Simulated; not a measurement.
Ge$_{2}$H$_{7}$Cl: several calculations on one system

**1. Relaxation**

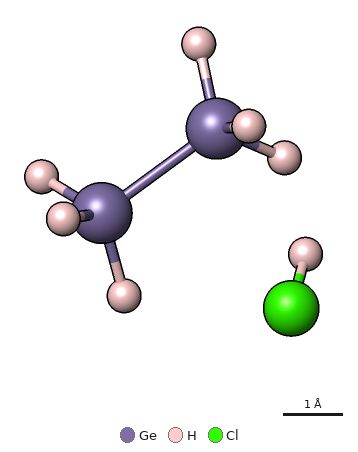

Starting structure of Ge$_{2}$H$_{7}$Cl. The picture is a ball-and-stick view, seen face on.

The run was meant to prepare an end point of a later path (reaction) calculation, from a guessed geometry; whether the relaxed structure still is that end point isn't judged here.

Theory: RKS PBE-D4/def2-mTZVP.

The input:
```yaml
crystal:
  periodic: [false, false, false]
  atoms:
    - { symbol: Ge, position_ang: [-0.123226, -0.088, -0.037993] }
    - { symbol: H, position_ang: [-0.158183, -0.155065, 1.515849] }
    - { symbol: H, position_ang: [1.36767, -0.102338, -0.455461] }
    - { symbol: Ge, position_ang: [-1.278823, 1.898175, -0.8761] }
    - { symbol: H, position_ang: [-2.719715, 1.529103, -1.314091] }
    - { symbol: H, position_ang: [-1.33702, 3.008212, 0.195853] }
    - { symbol: H, position_ang: [-0.50305, 2.419419, -2.112095] }
    - { symbol: H, position_ang: [-0.798067, -1.392747, -0.529836] }
    - { symbol: Cl, position_ang: [1.53508, 2.449188, 1.563073] }
    - { symbol: H, position_ang: [0.825635, 1.367754, 1.9413] }
basis:
  gaussian: { orbitals: def2-mTZVP }
hamiltonian:
  xc: pbe
  dispersion: d4
relax:
  f_tol: 0.03
  max_steps: 50
```

Launched with:
```bash
dft run input.yaml --threads 4 --pin off --max-ram 5120MiB --backend cpu --events-out ev --progress --plain --runs-dir out
```

> Predict the outcome.

The atom that moves furthest after the best rigid fit is Cl9 (0.40 Å). By element the largest moves are Cl 0.40 Å, H 0.33 Å, Ge 0.11 Å. Near-neighbour distances that change, for instance: Ge1–Cl9 3.428 → 3.895 Å, Cl9–H10 1.348 → 1.308 Å, Ge1–Ge4 2.446 → 2.436 Å. Bond angles that change, for instance: Ge1–Ge4–H7 108.1° → 110.1°. After 5 accepted moves (6 points after the start) the energy has fallen by 1.83 kcal/mol. The largest force component goes from 0.71 to 0.011 eV/Å. The line search rejected the trial step at point 4 of the run, counted from 0. Cost: 11 s on 4 threads of Arm Neoverse V1 (shared host), peak memory 0.17 GiB.

Final geometry:

```xyz
10

Ge   -0.1828   -0.1412   -0.1113
H    -0.2142   -0.1629    1.4469
H     1.3047   -0.1777   -0.5381
Ge   -1.3064    1.8541   -0.9423
H    -2.7609    1.5105   -1.3502
H    -1.3439    2.9467    0.1512
H    -0.5625    2.4072   -2.1815
H    -0.8726   -1.4404   -0.5960
Cl    1.6815    2.6338    1.8868
H     1.0672    1.5036    2.1250
```

After the run, drawn alike:

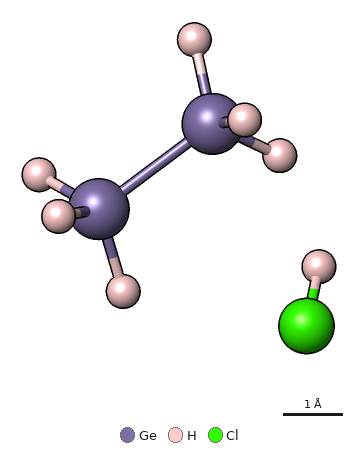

**2. Relaxation**

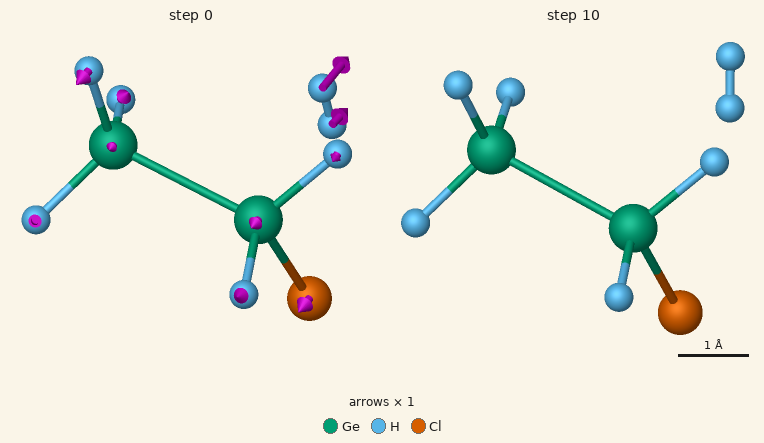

The structure of Ge₂H₇Cl before (left) and after (right) a relaxation, at one scale. The purple arrows give the displacements, at their true length.

Style: ball-and-stick. Shown from a free direction.

The run was meant to prepare an end point of a later path (reaction) calculation, from a guessed geometry; whether the relaxed structure still is that end point isn't judged here.

The calculation used an electronic-structure code, RKS PBE-D4/def2-mTZVP. Settings: no spin polarisation; force threshold 0.03 eV/Å; at most 50 steps.

### Describe what moved and what it gained.

An H atom moves most after the best rigid fit: 0.90 Å. Largest moves by element: H 0.90 Å, Cl 0.34 Å, Ge 0.23 Å. Some distances before and after: H–H 0.712 → 0.751 Å, Cl–Ge 2.214 → 2.198 Å. Over 9 accepted moves (10 points after the start) the energy falls by 3.95 kcal/mol. Largest force component: 1.4 eV/Å at the start, 0.023 eV/Å at the end. The line search rejected the trial step at point 4 of the run, counted from 0. The forces were under the threshold at step 6 (counted from 0), but the run went on from there.

Limits of the set-up: the start holds two separate molecules, 2.4 Å apart at their closest, whose relative position is a soft coordinate.

**3. Path**

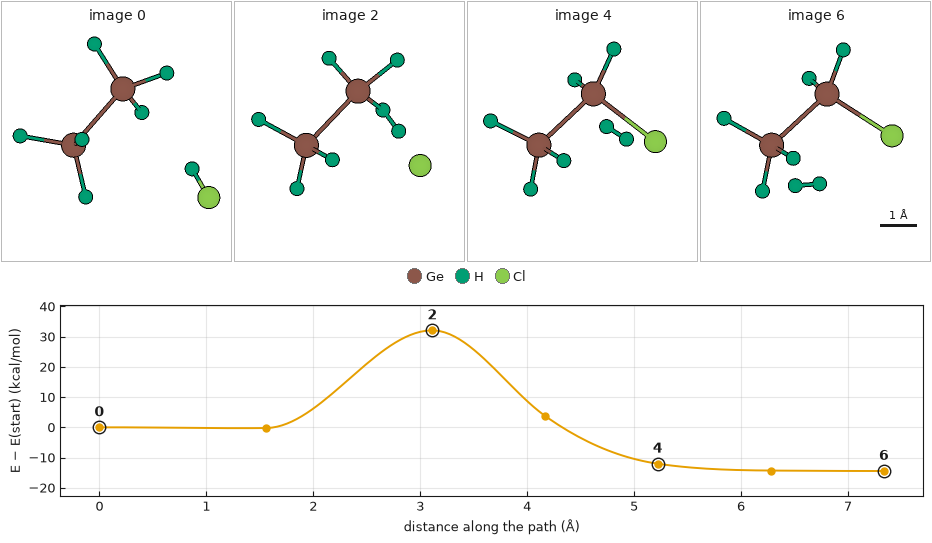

A search for the minimum-energy path of Ge2H7Cl, made up at the start of Ge$_{2}$H$_{6}$ and HCl by the nudged elastic band. Images are numbered from 0 (start) to 6 (end). Style: ball-and-stick. Shown at a tilt.

Theory: RKS PBE-D4/def2-mTZVP. Set-up: 5 movable images; climbing image; force threshold 0.05 eV/Å; iteration limit 60; starting path through a guess of the saddle point.

Question: Describe the mechanism and the energy profile.

Answer: Breaking: Cl–H (1.31 → 3.21 Å), Ge–H (1.56 → 3.87 Å). Forming: Cl–Ge (3.89 → 2.20 Å), H–H (2.21 → 0.75 Å). Forward barrier 32.1 kcal/mol, backward barrier 46.5 kcal/mol, with image 2 at the top; the reaction energy is −14.5 kcal/mol. The band converged in 23 iterations, with a climbing image at the top. At the top, the vibrational analysis gives one imaginary mode (881i cm⁻¹), as a transition state must have.

Limits of the set-up: the start holds two separate molecules, 2.2 Å apart at their closest, whose relative position is a soft coordinate.

Cost: 2.8 min on 4 threads of Arm Neoverse V1 (shared host), peak memory 0.18 GiB.
